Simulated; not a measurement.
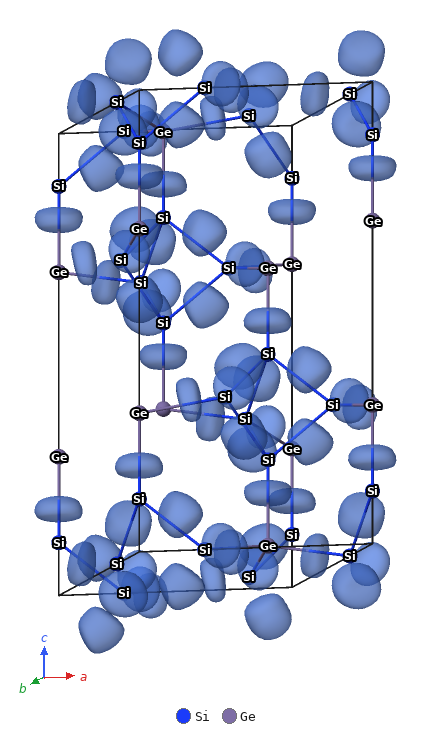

The picture shows: Si₅Ge₂. Isosurface of the ELF at 0.8 (blue), seen at an oblique angle. Only the valence region is drawn (cores and ρ < 0.01 e/Å³ removed). Sticks mark near contacts.

Space group R32; a generated structure, not necessarily the stable one.

Computed with DFT PBE, scalar-relativistic, plane waves, PAW.

Core electrons are frozen (PAW), and the valence fields are smoothed inside the atomic spheres.

Q: Describe the localisation domains.

A: The ELF exceeds this value in 24 regions between bonded Ge–Si atoms (shared pairs) and 18 regions between bonded Si–Si atoms (shared pairs), counted in one cell of 21 atoms. Any copies at cell faces, edges or corners count once.

Values along some short contacts:
Si–Si (2.37 Å): the ELF peaks at about 0.90 between the atoms, as expected for a covalent bond. Si–Ge (2.42 Å): the ELF peaks at about 0.90 between the atoms: localised, covalent bonding.

Q: Which way does charge flow, and how much by Bader's partition?

A: Electrons move from Si towards Ge. Bader charges: Si +0.04 to +0.12 and Ge −0.21 e.

The PBE single point behind this (7 atoms in its input) needed 6 min on one thread of Intel Xeon at 2.5 GHz (Skylake/Cascade Lake), with a peak memory of 0.66 GiB. Launch command: `dft run input.yaml --threads 1 --pin off --max-ram 2560MiB --backend cpu --events-out ev --progress --plain --runs-dir out`. The host was shared with other jobs. The program was a development build.
